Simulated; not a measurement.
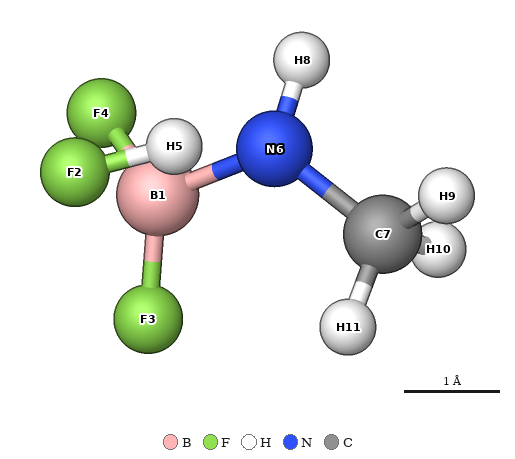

*The input geometry (ball-and-stick view, seen at a tilt; atoms are numbered from 1 in the order of the input).*

Bond lengths as drawn: B–F 1.33 to 1.34 Å, B–N 1.51 Å, C–H 1.10 Å, C–N 1.47 Å, F–H 1.08 Å and H–N 1.02 Å.

## Run report: CH$_{5}$BF$_{3}$N, molecular dynamics (part 1 of 3)

The run: molecular dynamics of CH$_{5}$BF$_{3}$N. Method and program: RKS B3LYP/def2-SVP.

It belongs to a series of runs on one base structure; here: dynamics from the highest image of the converged band. Figures and captions count atoms from 1; the log counts them from 0 in places.

### The input
```yaml
crystal:
  periodic: [false, false, false]
  atoms:
    - { symbol: B, position_ang: [-1.144078, 0.323315, 0.405321] }
    - { symbol: F, position_ang: [-1.207475, -1.286746, 1.23205] }
    - { symbol: F, position_ang: [-1.814008, 0.142113, -0.73465] }
    - { symbol: F, position_ang: [-1.631087, 1.173495, 1.313571] }
    - { symbol: H, position_ang: [-0.184367, -1.009576, 1.009396] }
    - { symbol: "N", position_ang: [0.354854, 0.125257, 0.37654] }
    - { symbol: C, position_ang: [1.059619, -0.017502, -0.901439] }
    - { symbol: H, position_ang: [0.840271, 0.744267, 1.025377] }
    - { symbol: H, position_ang: [2.069967, -0.423625, -0.741797] }
    - { symbol: H, position_ang: [1.149119, 0.942426, -1.437231] }
    - { symbol: H, position_ang: [0.507086, -0.713321, -1.547138] }
basis:
  gaussian: { orbitals: def2-SVP }
hamiltonian:
  xc: b3lyp
md:
  timestep: 0.5
  n_steps: 200
  ensemble: nve
  temperature: 300.0
  initial_velocities: maxwell_boltzmann
  seed: 10183
```

Hardware: 2 threads of Intel Xeon (Sapphire Rapids), 16 GiB of memory available, shared host.

Run as:
```bash
dft run input.yaml --threads 2 --pin off --max-ram 3072MiB --backend cpu --events-out ev --progress --plain --runs-dir out
```

### Output
```
Engine: dft, x86_64-unknown-linux-gnu
Functional definition: B3LYP
  parameter a0 = 0.2
  parameter ax = 0.72
  parameter ac = 0.81
  exchange = (1 - a0 - ax)*slater_x + ax*b88_x + a0*exact_x
  correlation = (1 - ac)*vwn_rpa_c + ac*lyp_c
1186 factors; integrals over basis functions are off by at most 3.6e-4 eV
mean field evaluation 1: about -11424.3267 eV, gradient 6.0e1 eV
mean field evaluation 2: about -11420.5712 eV, gradient 7.6e1 eV
mean field evaluation 4: about -11430.9691 eV, gradient 2.5e0 eV
mean field evaluation 8: about -11431.0305 eV, gradient 1.2e-1 eV
mean field evaluation 16: about -11431.0306 eV, gradient 3.0e-5 eV
mean field -11431.03055159 eV, -420.0826245402 hartree, gradient 3.0e-5 eV, S^2 0.000000; 0 other end points of the search recorded, 0 dependent functions left out
the calculation of the forces begins
reference -11431.03077241 eV, -420.0826326550 hartree; 25, 25 occupied and 84, 84 virtual orbitals, 1186 factors
md step     0: t =     0.00 fs  T =   300.0 K  F+E_penalty+E_count = -11431.03055159 eV  E_kin = 0.349002 eV  conserved = -11430.68154960 eV  (26 SCF iters)
these checks for a lower state are left out or cut short: starts, cluster_reference, orbital_swaps, neighbouring_geometries, increment
1186 factors; integrals over basis functions are off by at most 3.6e-4 eV
mean field -11431.01725565 eV, -420.0821359233 hartree, gradient 8.8e-6 eV, S^2 0.000000; 0 other end points of the search recorded, 0 dependent functions left out
the calculation of the forces begins
reference -11431.01747597 eV, -420.0821440200 hartree; 25, 25 occupied and 84, 84 virtual orbitals, 1186 factors
md step     1: t =     0.50 fs  T =   288.7 K  F+E_penalty+E_count = -11431.01725565 eV  E_kin = 0.335896 eV  conserved = -11430.68135996 eV  (31 SCF iters)
[... from here on the SCF iterations and repeated set-up lines of each step are left out, up to the last step ...]
md step     2: t =     1.00 fs  T =   258.8 K  F+E_penalty+E_count = -11430.98155805 eV  E_kin = 0.301038 eV  conserved = -11430.68052031 eV  (31 SCF iters)
md step     3: t =     1.50 fs  T =   221.4 K  F+E_penalty+E_count = -11430.93691832 eV  E_kin = 0.257555 eV  conserved = -11430.67936342 eV  (31 SCF iters)
md step     4: t =     2.00 fs  T =   191.4 K  F+E_penalty+E_count = -11430.90123395 eV  E_kin = 0.222692 eV  conserved = -11430.67854178 eV  (31 SCF iters)
md step     5: t =     2.50 fs  T =   179.2 K  F+E_penalty+E_count = -11430.88706412 eV  E_kin = 0.208509 eV  conserved = -11430.67855509 eV  (31 SCF iters)
md step     6: t =     3.00 fs  T =   184.8 K  F+E_penalty+E_count = -11430.89431569 eV  E_kin = 0.215011 eV  conserved = -11430.67930510 eV  (31 SCF iters)
md step     7: t =     3.50 fs  T =   198.9 K  F+E_penalty+E_count = -11430.91160099 eV  E_kin = 0.231378 eV  conserved = -11430.68022338 eV  (31 SCF iters)
md step     8: t =     4.00 fs  T =   209.5 K  F+E_penalty+E_count = -11430.92452305 eV  E_kin = 0.243728 eV  conserved = -11430.68079506 eV  (31 SCF iters)
md step     9: t =     4.50 fs  T =   208.6 K  F+E_penalty+E_count = -11430.92354752 eV  E_kin = 0.242683 eV  conserved = -11430.68086408 eV  (31 SCF iters)
md step    10: t =     5.00 fs  T =   194.5 K  F+E_penalty+E_count = -11430.90680279 eV  E_kin = 0.226250 eV  conserved = -11430.68055317 eV  (31 SCF iters)
md step    11: t =     5.50 fs  T =   170.6 K  F+E_penalty+E_count = -11430.87857068 eV  E_kin = 0.198510 eV  conserved = -11430.68006078 eV  (31 SCF iters)
md step    12: t =     6.00 fs  T =   143.4 K  F+E_penalty+E_count = -11430.84633092 eV  E_kin = 0.166787 eV  conserved = -11430.67954393 eV  (31 SCF iters)
md step    13: t =     6.50 fs  T =   119.6 K  F+E_penalty+E_count = -11430.81821379 eV  E_kin = 0.139108 eV  conserved = -11430.67910569 eV  (31 SCF iters)
md step    14: t =     7.00 fs  T =   105.2 K  F+E_penalty+E_count = -11430.80120188 eV  E_kin = 0.122374 eV  conserved = -11430.67882756 eV  (31 SCF iters)
md step    15: t =     7.50 fs  T =   103.9 K  F+E_penalty+E_count = -11430.79970860 eV  E_kin = 0.120919 eV  conserved = -11430.67879003 eV  (32 SCF iters)
md step    16: t =     8.00 fs  T =   116.2 K  F+E_penalty+E_count = -11430.81427905 eV  E_kin = 0.135222 eV  conserved = -11430.67905709 eV  (27 SCF iters)
md step    17: t =     8.50 fs  T =   138.5 K  F+E_penalty+E_count = -11430.84069667 eV  E_kin = 0.161078 eV  conserved = -11430.67961831 eV  (31 SCF iters)
md step    18: t =     9.00 fs  T =   163.3 K  F+E_penalty+E_count = -11430.87032589 eV  E_kin = 0.189997 eV  conserved = -11430.68032843 eV  (31 SCF iters)
md step    19: t =     9.50 fs  T =   181.9 K  F+E_penalty+E_count = -11430.89253942 eV  E_kin = 0.211643 eV  conserved = -11430.68089610 eV  (32 SCF iters)
md step    20: t =    10.00 fs  T =   187.6 K  F+E_penalty+E_count = -11430.89924736 eV  E_kin = 0.218259 eV  conserved = -11430.68098879 eV  (31 SCF iters)
md step    21: t =    10.50 fs  T =   179.9 K  F+E_penalty+E_count = -11430.88978533 eV  E_kin = 0.209318 eV  conserved = -11430.68046757 eV  (32 SCF iters)
md step    22: t =    11.00 fs  T =   165.9 K  F+E_penalty+E_count = -11430.87263810 eV  E_kin = 0.193028 eV  conserved = -11430.67960980 eV  (32 SCF iters)
md step    23: t =    11.50 fs  T =   156.4 K  F+E_penalty+E_count = -11430.86100894 eV  E_kin = 0.181998 eV  conserved = -11430.67901090 eV  (31 SCF iters)
md step    24: t =    12.00 fs  T =   158.9 K  F+E_penalty+E_count = -11430.86399714 eV  E_kin = 0.184907 eV  conserved = -11430.67908981 eV  (31 SCF iters)
md step    25: t =    12.50 fs  T =   172.6 K  F+E_penalty+E_count = -11430.88049337 eV  E_kin = 0.200795 eV  conserved = -11430.67969810 eV  (31 SCF iters)
md step    26: t =    13.00 fs  T =   189.9 K  F+E_penalty+E_count = -11430.90122667 eV  E_kin = 0.220903 eV  conserved = -11430.68032341 eV  (31 SCF iters)
md step    27: t =    13.50 fs  T =   202.5 K  F+E_penalty+E_count = -11430.91620997 eV  E_kin = 0.235619 eV  conserved = -11430.68059110 eV  (31 SCF iters)
md step    28: t =    14.00 fs  T =   206.4 K  F+E_penalty+E_count = -11430.92053247 eV  E_kin = 0.240057 eV  conserved = -11430.68047590 eV  (31 SCF iters)
md step    29: t =    14.50 fs  T =   202.0 K  F+E_penalty+E_count = -11430.91515887 eV  E_kin = 0.235000 eV  conserved = -11430.68015882 eV  (32 SCF iters)
md step    30: t =    15.00 fs  T =   193.1 K  F+E_penalty+E_count = -11430.90446007 eV  E_kin = 0.224634 eV  conserved = -11430.67982607 eV  (31 SCF iters)
md step    31: t =    15.50 fs  T =   183.8 K  F+E_penalty+E_count = -11430.89339496 eV  E_kin = 0.213815 eV  conserved = -11430.67957958 eV  (32 SCF iters)
md step    32: t =    16.00 fs  T =   177.4 K  F+E_penalty+E_count = -11430.88580862 eV  E_kin = 0.206361 eV  conserved = -11430.67944765 eV  (32 SCF iters)
md step    33: t =    16.50 fs  T =   175.7 K  F+E_penalty+E_count = -11430.88384806 eV  E_kin = 0.204425 eV  conserved = -11430.67942327 eV  (31 SCF iters)
md step    34: t =    17.00 fs  T =   179.2 K  F+E_penalty+E_count = -11430.88796726 eV  E_kin = 0.208470 eV  conserved = -11430.67949696 eV  (28 SCF iters)
md step    35: t =    17.50 fs  T =   186.9 K  F+E_penalty+E_count = -11430.89704793 eV  E_kin = 0.217380 eV  conserved = -11430.67966790 eV  (31 SCF iters)
md step    36: t =    18.00 fs  T =   196.4 K  F+E_penalty+E_count = -11430.90846382 eV  E_kin = 0.228534 eV  conserved = -11430.67992935 eV  (31 SCF iters)
md step    37: t =    18.50 fs  T =   204.7 K  F+E_penalty+E_count = -11430.91831535 eV  E_kin = 0.238089 eV  conserved = -11430.68022632 eV  (31 SCF iters)
md step    38: t =    19.00 fs  T =   208.0 K  F+E_penalty+E_count = -11430.92243268 eV  E_kin = 0.242018 eV  conserved = -11430.68041488 eV  (31 SCF iters)
md step    39: t =    19.50 fs  T =   204.9 K  F+E_penalty+E_count = -11430.91862095 eV  E_kin = 0.238319 eV  conserved = -11430.68030151 eV  (31 SCF iters)
md step    40: t =    20.00 fs  T =   197.3 K  F+E_penalty+E_count = -11430.90939789 eV  E_kin = 0.229580 eV  conserved = -11430.67981828 eV  (31 SCF iters)
md step    41: t =    20.50 fs  T =   192.0 K  F+E_penalty+E_count = -11430.90261516 eV  E_kin = 0.223395 eV  conserved = -11430.67922035 eV  (31 SCF iters)
md step    42: t =    21.00 fs  T =   196.3 K  F+E_penalty+E_count = -11430.90737936 eV  E_kin = 0.228382 eV  conserved = -11430.67899780 eV  (31 SCF iters)
md step    43: t =    21.50 fs  T =   212.7 K  F+E_penalty+E_count = -11430.92688888 eV  E_kin = 0.247468 eV  conserved = -11430.67942112 eV  (32 SCF iters)
md step    44: t =    22.00 fs  T =   235.9 K  F+E_penalty+E_count = -11430.95463797 eV  E_kin = 0.274420 eV  conserved = -11430.68021755 eV  (30 SCF iters)
md step    45: t =    22.50 fs  T =   255.8 K  F+E_penalty+E_count = -11430.97839479 eV  E_kin = 0.297568 eV  conserved = -11430.68082690 eV  (31 SCF iters)
md step    46: t =    23.00 fs  T =   264.3 K  F+E_penalty+E_count = -11430.98842135 eV  E_kin = 0.307517 eV  conserved = -11430.68090443 eV  (31 SCF iters)
md step    47: t =    23.50 fs  T =   259.9 K  F+E_penalty+E_count = -11430.98282516 eV  E_kin = 0.302322 eV  conserved = -11430.68050346 eV  (31 SCF iters)
md step    48: t =    24.00 fs  T =   246.9 K  F+E_penalty+E_count = -11430.96712192 eV  E_kin = 0.287220 eV  conserved = -11430.67990187 eV  (31 SCF iters)
md step    49: t =    24.50 fs  T =   232.8 K  F+E_penalty+E_count = -11430.95023312 eV  E_kin = 0.270863 eV  conserved = -11430.67937061 eV  (30 SCF iters)
md step    50: t =    25.00 fs  T =   224.6 K  F+E_penalty+E_count = -11430.94030935 eV  E_kin = 0.261246 eV  conserved = -11430.67906336 eV  (31 SCF iters)
md step    51: t =    25.50 fs  T =   226.2 K  F+E_penalty+E_count = -11430.94218918 eV  E_kin = 0.263170 eV  conserved = -11430.67901957 eV  (32 SCF iters)
md step    52: t =    26.00 fs  T =   238.5 K  F+E_penalty+E_count = -11430.95661223 eV  E_kin = 0.277401 eV  conserved = -11430.67921155 eV  (31 SCF iters)
md step    53: t =    26.50 fs  T =   258.7 K  F+E_penalty+E_count = -11430.98055904 eV  E_kin = 0.300975 eV  conserved = -11430.67958435 eV  (27 SCF iters)
md step    54: t =    27.00 fs  T =   282.0 K  F+E_penalty+E_count = -11431.00813253 eV  E_kin = 0.328066 eV  conserved = -11430.68006680 eV  (30 SCF iters)
md step    55: t =    27.50 fs  T =   301.9 K  F+E_penalty+E_count = -11431.03179077 eV  E_kin = 0.351235 eV  conserved = -11430.68055624 eV  (30 SCF iters)
md step    56: t =    28.00 fs  T =   312.2 K  F+E_penalty+E_count = -11431.04411648 eV  E_kin = 0.363221 eV  conserved = -11430.68089517 eV  (30 SCF iters)
md step    57: t =    28.50 fs  T =   309.0 K  F+E_penalty+E_count = -11431.04038531 eV  E_kin = 0.359505 eV  conserved = -11430.68087995 eV  (30 SCF iters)
md step    58: t =    29.00 fs  T =   293.4 K  F+E_penalty+E_count = -11431.02165226 eV  E_kin = 0.341293 eV  conserved = -11430.68035936 eV  (30 SCF iters)
md step    59: t =    29.50 fs  T =   272.8 K  F+E_penalty+E_count = -11430.99674434 eV  E_kin = 0.317312 eV  conserved = -11430.67943280 eV  (30 SCF iters)
md step    60: t =    30.00 fs  T =   259.4 K  F+E_penalty+E_count = -11430.98029432 eV  E_kin = 0.301715 eV  conserved = -11430.67857912 eV  (30 SCF iters)
md step    61: t =    30.50 fs  T =   263.8 K  F+E_penalty+E_count = -11430.98531519 eV  E_kin = 0.306895 eV  conserved = -11430.67842031 eV  (30 SCF iters)
md step    62: t =    31.00 fs  T =   287.9 K  F+E_penalty+E_count = -11431.01410150 eV  E_kin = 0.334939 eV  conserved = -11430.67916234 eV  (30 SCF iters)
md step    63: t =    31.50 fs  T =   322.4 K  F+E_penalty+E_count = -11431.05534770 eV  E_kin = 0.375005 eV  conserved = -11430.68034250 eV  (30 SCF iters)
md step    64: t =    32.00 fs  T =   352.2 K  F+E_penalty+E_count = -11431.09091589 eV  E_kin = 0.409674 eV  conserved = -11430.68124197 eV  (30 SCF iters)
md step    65: t =    32.50 fs  T =   365.4 K  F+E_penalty+E_count = -11431.10651671 eV  E_kin = 0.425059 eV  conserved = -11430.68145818 eV  (30 SCF iters)
md step    66: t =    33.00 fs  T =   358.5 K  F+E_penalty+E_count = -11431.09813640 eV  E_kin = 0.417107 eV  conserved = -11430.68102928 eV  (30 SCF iters)
md step    67: t =    33.50 fs  T =   336.5 K  F+E_penalty+E_count = -11431.07176906 eV  E_kin = 0.391510 eV  conserved = -11430.68025897 eV  (30 SCF iters)
md step    68: t =    34.00 fs  T =   309.1 K  F+E_penalty+E_count = -11431.03905112 eV  E_kin = 0.359586 eV  conserved = -11430.67946561 eV  (30 SCF iters)
md step    69: t =    34.50 fs  T =   286.6 K  F+E_penalty+E_count = -11431.01229674 eV  E_kin = 0.333415 eV  conserved = -11430.67888195 eV  (31 SCF iters)
md step    70: t =    35.00 fs  T =   276.8 K  F+E_penalty+E_count = -11431.00069935 eV  E_kin = 0.322061 eV  conserved = -11430.67863838 eV  (31 SCF iters)
md step    71: t =    35.50 fs  T =   283.1 K  F+E_penalty+E_count = -11431.00813134 eV  E_kin = 0.329356 eV  conserved = -11430.67877560 eV  (26 SCF iters)
md step    72: t =    36.00 fs  T =   303.6 K  F+E_penalty+E_count = -11431.03242389 eV  E_kin = 0.353164 eV  conserved = -11430.67925961 eV  (31 SCF iters)
md step    73: t =    36.50 fs  T =   331.8 K  F+E_penalty+E_count = -11431.06593186 eV  E_kin = 0.385946 eV  conserved = -11430.67998606 eV  (31 SCF iters)
md step    74: t =    37.00 fs  T =   358.1 K  F+E_penalty+E_count = -11431.09731533 eV  E_kin = 0.416546 eV  conserved = -11430.68076920 eV  (32 SCF iters)
md step    75: t =    37.50 fs  T =   372.5 K  F+E_penalty+E_count = -11431.11465209 eV  E_kin = 0.433321 eV  conserved = -11430.68133081 eV  (31 SCF iters)
md step    76: t =    38.00 fs  T =   368.4 K  F+E_penalty+E_count = -11431.10989562 eV  E_kin = 0.428546 eV  conserved = -11430.68134913 eV  (31 SCF iters)
md step    77: t =    38.50 fs  T =   346.5 K  F+E_penalty+E_count = -11431.08370795 eV  E_kin = 0.403065 eV  conserved = -11430.68064321 eV  (31 SCF iters)
md step    78: t =    39.00 fs  T =   316.6 K  F+E_penalty+E_count = -11431.04778014 eV  E_kin = 0.368338 eV  conserved = -11430.67944188 eV  (31 SCF iters)
md step    79: t =    39.50 fs  T =   294.4 K  F+E_penalty+E_count = -11431.02089037 eV  E_kin = 0.342462 eV  conserved = -11430.67842811 eV  (31 SCF iters)
md step    80: t =    40.00 fs  T =   292.5 K  F+E_penalty+E_count = -11431.01855717 eV  E_kin = 0.340283 eV  conserved = -11430.67827458 eV  (31 SCF iters)
md step    81: t =    40.50 fs  T =   313.0 K  F+E_penalty+E_count = -11431.04319292 eV  E_kin = 0.364162 eV  conserved = -11430.67903116 eV  (31 SCF iters)
md step    82: t =    41.00 fs  T =   346.6 K  F+E_penalty+E_count = -11431.08330897 eV  E_kin = 0.403193 eV  conserved = -11430.68011589 eV  (31 SCF iters)
md step    83: t =    41.50 fs  T =   379.1 K  F+E_penalty+E_count = -11431.12195226 eV  E_kin = 0.441060 eV  conserved = -11430.68089247 eV  (30 SCF iters)
md step    84: t =    42.00 fs  T =   399.9 K  F+E_penalty+E_count = -11431.14634639 eV  E_kin = 0.465243 eV  conserved = -11430.68110297 eV  (30 SCF iters)
md step    85: t =    42.50 fs  T =   405.2 K  F+E_penalty+E_count = -11431.15226226 eV  E_kin = 0.471422 eV  conserved = -11430.68084053 eV  (30 SCF iters)
md step    86: t =    43.00 fs  T =   397.7 K  F+E_penalty+E_count = -11431.14303480 eV  E_kin = 0.462709 eV  conserved = -11430.68032612 eV  (31 SCF iters)
md step    87: t =    43.50 fs  T =   383.8 K  F+E_penalty+E_count = -11431.12630046 eV  E_kin = 0.446539 eV  conserved = -11430.67976120 eV  (31 SCF iters)
md step    88: t =    44.00 fs  T =   370.9 K  F+E_penalty+E_count = -11431.11077273 eV  E_kin = 0.431480 eV  conserved = -11430.67929299 eV  (27 SCF iters)
```

The B3LYP/def2-SVP dynamics run behind this (11 atoms in its input) needed 7.5 min of wall time on 2 threads of Intel Xeon Platinum 8488C (Sapphire Rapids). The machine was shared, so the time is rough. The program was a development build.
